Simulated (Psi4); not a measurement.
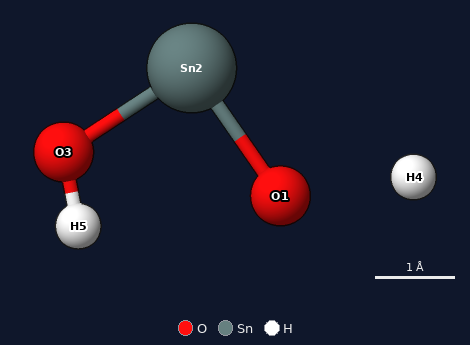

The input geometry (ball-and-stick view, seen on its broad side; atoms are numbered from 1 in the order of the input). Sticks mark near contacts. Bond lengths as drawn: H–O 0.96 Å and O–Sn 1.97 to 1.99 Å.

# SnH$_{2}$O$_{2}$: single-point calculation

The run: single-point calculation of SnH$_{2}$O$_{2}$. Method and program: PBE0/def2-TZVP, RKS, dispersion D4, core potentials def2 (Psi4 1.11).

Input (h2o2sn.py)
```python
import psi4

psi4.set_memory('1600 MB')
psi4.set_num_threads(1)
psi4.set_output_file('psi4.out', False)

mol = psi4.geometry("""
0 1
O     -0.250766     0.324523    -0.439717
Sn     0.579834    -0.797177     0.974983
O      2.295334     0.149623     0.810183
H     -1.901200    -0.005600    -0.831400
H      2.260734     0.841823     0.140783
symmetry c1
""")

E, wfn = psi4.energy("pbe0-d4/def2-TZVP", return_wfn=True)
print(f'total energy {E:.8f} hartree = {E * 27.211386:.5f} eV')
for k, v in sorted(psi4.core.scalar_variables().items()):
    print(f'{k:45s} {v:18.10f}')
```

Launch command:
```bash
python h2o2sn.py
```

The program's output
```
Psi4 1.11 release

   => Loading Basis Set <=

    Name: DEF2-TZVP
    Role: ORBITAL
    Keyword: BASIS

    !!!  WARNING: ECP capability is in beta. Please check occupations closely.  !!!

   => PBE0-D4(BJ,EEQ)ATM: Empirical Dispersion <=

        a1 =       0.400856
        a2 =       5.029288
       alp =      16.000000
        s6 =       1.000000
        s8 =       1.200655
        s9 =       1.000000
        ga =       3.000000
        gc =       2.000000
        wf =       6.000000

         ---------------------------------------------------------
                                   SCF
                              RKS Reference
                        1 Threads,   1525 MiB Core
         ---------------------------------------------------------

  ==> Geometry <==

    Molecular point group: c1
    Full point group: C1

    Geometry (in Angstrom), charge = 0, multiplicity = 1:

       Center              X                  Y                   Z               Mass
    ------------   -----------------  -----------------  -----------------  -----------------
         O           -0.917324098444     0.890814335176    -1.233258676739    15.994914619570
         SN          -0.086724098444    -0.230885664824     0.181441323261   119.902201630000
         O            1.628775901556     0.715914335176     0.016641323261    15.994914619570
         H           -2.567758098444     0.560691335176    -1.624941676739     1.007825032230
         H            1.594175901556     1.408114335176    -0.652758676739     1.007825032230

  Running in c1 symmetry.

  Rotational constants: A =      0.32508  B =      0.22444  C =      0.13277 [cm^-1]
  Rotational constants: A =   9745.58589  B =   6728.48993  C =   3980.37970 [MHz]
  Nuclear repulsion =  124.006524175244152

  Charge       = 0
  Multiplicity = 1
  Electrons    = 40
  Nalpha       = 20
  Nbeta        = 20

  ==> Algorithm <==

  SCF Algorithm Type is DF.
  DIIS enabled.
  MOM disabled.
  Fractional occupation disabled.
  Guess Type is SAD.
  Energy threshold   = 1.00e-06
  Density threshold  = 1.00e-06
  Integral threshold = 1.00e-12

  ==> Primary Basis <==

  Basis Set: DEF2-TZVP
    Blend: DEF2-TZVP
    Number of shells: 46
    Number of basis functions: 124
    Number of Cartesian functions: 143
    Spherical Harmonics?: true
    Max angular momentum: 3

  Core potential: DEF2-TZVP
    Number of shells: 4
    Number of ECP primitives: 18
    Number of ECP core electrons: 28
    Max angular momentum: 3

  ==> DFT Potential <==

   => LibXC <=

    Version 7.1.2

   => Composite Functional: PBE0-D4BJEEQATM <=

    PBE0-d4bjeeqatm Hyb-GGA Exchange-Correlation Functional

    Deriv               =              1
    GGA                 =           TRUE
    Meta                =          FALSE

    Exchange Hybrid     =           TRUE
    MP2 Hybrid          =          FALSE

   => Exchange Functionals <=

    0.7500   Perdew, Burke & Ernzerhof

   => Exact (HF) Exchange <=

    0.2500               HF

   => Correlation Functionals <=

    1.0000   Perdew, Burke & Ernzerhof

   => LibXC Density Thresholds  <==

    XC_HYB_GGA_XC_PBEH:  1.00E-15

   => Molecular Quadrature <=

    Radial Scheme          =       TREUTLER
    Pruning Scheme         =           NONE
    Nuclear Scheme         =       TREUTLER

    Blocking Scheme        =         OCTREE
    BS radius alpha        =              1
    Pruning alpha          =              1
    Radial Points          =             75
    Spherical Points       =            302
    Total Points           =         109552
    Total Blocks           =            871
    Max Points             =            256
    Max Functions          =            121
    Weights Tolerance      =       1.00E-15

   => Loading Basis Set <=

    Name: (DEF2-TZVP AUX)
    Role: JKFIT
    Keyword: DF_BASIS_SCF

  ==> Integral Setup <==

  DFHelper Memory: AOs need 0.051 GiB; user supplied 0.825 GiB.
  SCF_SUBTYPE=INCORE selected. In-core MEM_DF algorithm will be used.
  Using in-core AOs.

  ==> MemDFJK: Density-Fitted J/K Matrices <==

    J tasked:                   Yes
    K tasked:                   Yes
    wK tasked:                   No
    Memory [MiB]:               844
    Algorithm:                 Core
    Schwarz Cutoff:           1E-12
    Mask sparsity (%):       2.3413
    Fitting Condition:        1E-10

   => Auxiliary Basis Set <=

  Basis Set: (DEF2-TZVP AUX)
    Blend: DEF2-UNIVERSAL-JKFIT
    Number of shells: 108
    Number of basis functions: 408
    Number of Cartesian functions: 535
    Spherical Harmonics?: true
    Max angular momentum: 5

  Cached 100.0% of DFT collocation blocks in 0.293 [GiB].

  Minimum eigenvalue in the overlap matrix is 3.4820058068E-03.
  Reciprocal condition number of the overlap matrix is 6.5140566140E-04.
    Using symmetric orthogonalization.

  ==> Pre-Iterations <==

  SCF Guess: Superposition of Atomic Densities via on-the-fly atomic UHF (no occupation information).

 WARNING: Atomic UHF is not converging! Try casting from a smaller basis or call Rob at CCMST.
   -------------------------
    Irrep   Nso     Nmo
   -------------------------
     A        124     124
   -------------------------
    Total     124     124
   -------------------------

  ==> Iterations <==

                           Total Energy        Delta E     RMS |[F,P]|

   @DF-RKS iter SAD:  -363.91143028563584   -3.63911e+02   0.00000e+00
   @DF-RKS iter   1:  -365.07364703099796   -1.16222e+00   1.01576e-02 DIIS/ADIIS
   @DF-RKS iter   2:  -360.65653495059541    4.41711e+00   2.25850e-02 DIIS/ADIIS
   @DF-RKS iter   3:  -365.60513729448394   -4.94860e+00   4.90422e-03 DIIS/ADIIS
   @DF-RKS iter   4:  -365.67255155020160   -6.74143e-02   4.20817e-03 DIIS/ADIIS
   @DF-RKS iter   5:  -365.76874754965792   -9.61960e-02   1.27027e-03 DIIS/ADIIS
   @DF-RKS iter   6:  -365.77416023334126   -5.41268e-03   8.00171e-04 DIIS/ADIIS
   @DF-RKS iter   7:  -365.77832097987607   -4.16075e-03   2.18051e-04 DIIS/ADIIS
   @DF-RKS iter   8:  -365.77862725162288   -3.06272e-04   3.50283e-05 DIIS
   @DF-RKS iter   9:  -365.77863588395280   -8.63233e-06   8.30769e-06 DIIS
   @DF-RKS iter  10:  -365.77863676071115   -8.76758e-07   2.02312e-06 DIIS
   @DF-RKS iter  11:  -365.77863684394691   -8.32358e-08   6.22407e-07 DIIS
  Energy and wave function converged.

  ==> Post-Iterations <==

   Electrons on quadrature grid:
      Ntotal   =   40.0000453291 ; deviation = 4.533e-05

    Orbital Energies [Eh]
    ---------------------

    Doubly Occupied:

       1A    -19.222757     2A    -19.185488     3A     -5.144064
       4A     -3.482150     5A     -3.474447     6A     -3.471391
       7A     -1.061782     8A     -1.053531     9A     -1.042984
      10A     -1.040292    11A     -1.034460    12A     -0.969594
      13A     -0.905070    14A     -0.505503    15A     -0.427313
      16A     -0.360475    17A     -0.332386    18A     -0.331996
      19A     -0.305105    20A     -0.270902

    Virtual:

      21A     -0.128642    22A     -0.068564    23A     -0.003312
      24A      0.025849    25A      0.101847    26A      0.112378
      27A      0.140813    28A      0.159527    29A      0.224861
      30A      0.227674    31A      0.230069    32A      0.244719
      33A      0.280374    34A      0.291843    35A      0.316440
      36A      0.436450    37A      0.494613    38A      0.527367
      39A      0.529027    40A      0.544024    41A      0.615630
      42A      0.663011    43A      0.699088    44A      0.700504
      45A      0.708450    46A      0.722330    47A      0.749880
      48A      0.784999    49A      0.792312    50A      0.803021
      51A      0.848051    52A      0.856260    53A      0.985796
      54A      1.002363    55A      1.108324    56A      1.110563
      57A      1.119764    58A      1.158185    59A      1.223636
      60A      1.313885    61A      1.364469    62A      1.365021
      63A      1.441200    64A      1.534292    65A      1.610877
      66A      1.672538    67A      1.770050    68A      1.794554
      69A      1.803395    70A      1.886586    71A      2.005635
      72A      2.099515    73A      2.119001    74A      2.248355
      75A      2.299733    76A      2.312258    77A      2.333043
      78A      2.339970    79A      2.384721    80A      2.397310
      81A      2.407473    82A      2.467429    83A      2.481992
      84A      2.646584    85A      2.661996    86A      2.677907
      87A      2.747997    88A      2.817070    89A      2.931756
      90A      3.070263    91A      3.250655    92A      3.490798
      93A      3.800910    94A      5.141811    95A      5.153584
      96A      5.157476    97A      5.171619    98A      5.174901
      99A      5.201232   100A      5.205234   101A      5.210066
     102A      5.225476   103A      5.230141   104A      5.284229
     105A      5.428122   106A      5.469896   107A      6.204998
     108A      6.257130   109A      6.346606   110A      6.377071
     111A      6.427649   112A      6.427863   113A      6.463150
     114A      6.588400   115A      6.710259   116A      6.756628
     117A      7.011080   118A     36.227730   119A     36.783091
     120A     36.983904   121A     37.009167   122A     43.328139
     123A     43.501161   124A    113.591064

    Final Occupation by Irrep:
              A
    DOCC [    20 ]
    NA   [    20 ]
    NB   [    20 ]

  @DF-RKS Final Energy:  -365.77863684394691

   => Energetics <=

    Nuclear Repulsion Energy =            124.0065241752441523
    One-Electron Energy =                -833.1597925394706863
    Two-Electron Energy =                 370.5435585728977799
    DFT Exchange-Correlation Energy =     -27.1661807143339153
    Empirical Dispersion Energy =          -0.0027463382842859
    VV10 Nonlocal Energy =                  0.0000000000000000
    Total Energy =                       -365.7786368439469129

Computation Completed

Properties will be evaluated at   0.000000,   0.000000,   0.000000 [a0]

Properties computed using the SCF density matrix

 Multipole Moments:

 ------------------------------------------------------------------------------------
     Multipole            Electronic (a.u.)      Nuclear  (a.u.)        Total (a.u.)
 ------------------------------------------------------------------------------------

 L = 1.  Multiply by 2.5417464519 to convert [e a0] to [Debye]
 Dipole X            :         -6.2728520            5.3103233           -0.9625287
 Dipole Y            :        -18.8971502           18.4118859           -0.4852643
 Dipole Z            :         15.2022227          -15.1535817            0.0486410
 Magnitude           :                                                    1.0790314

 ------------------------------------------------------------------------------------

	total time  =          6 seconds =       0.10 minutes
```

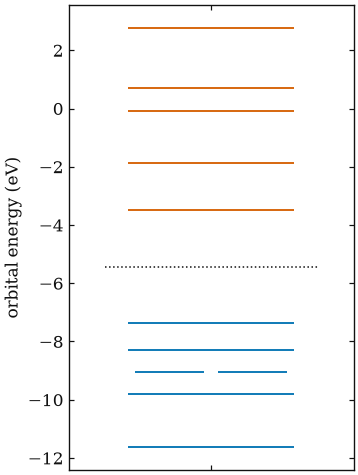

Orbital energies near the frontier; the dotted line parts filled from empty levels, and levels within 0.02 eV of each other stand side by side. Highest filled −7.37 eV, lowest empty −3.50 eV, 3.87 eV apart.

Key numbers

| quantity | value |
| --- | --- |
| outcome | converged |
| total energy | −365.778637 hartree |
| dispersion energy | −0.002746 hartree |
| basis functions | 124 |
| HOMO | −7.37 eV |
| LUMO | −3.50 eV |
| dipole moment | 2.74 D |
| hardware | 1 thread of Intel Xeon (Granite Rapids), 32 GiB of memory available, shared host |
| wall time | 6.6 s |
| peak memory | 0.56 GiB |
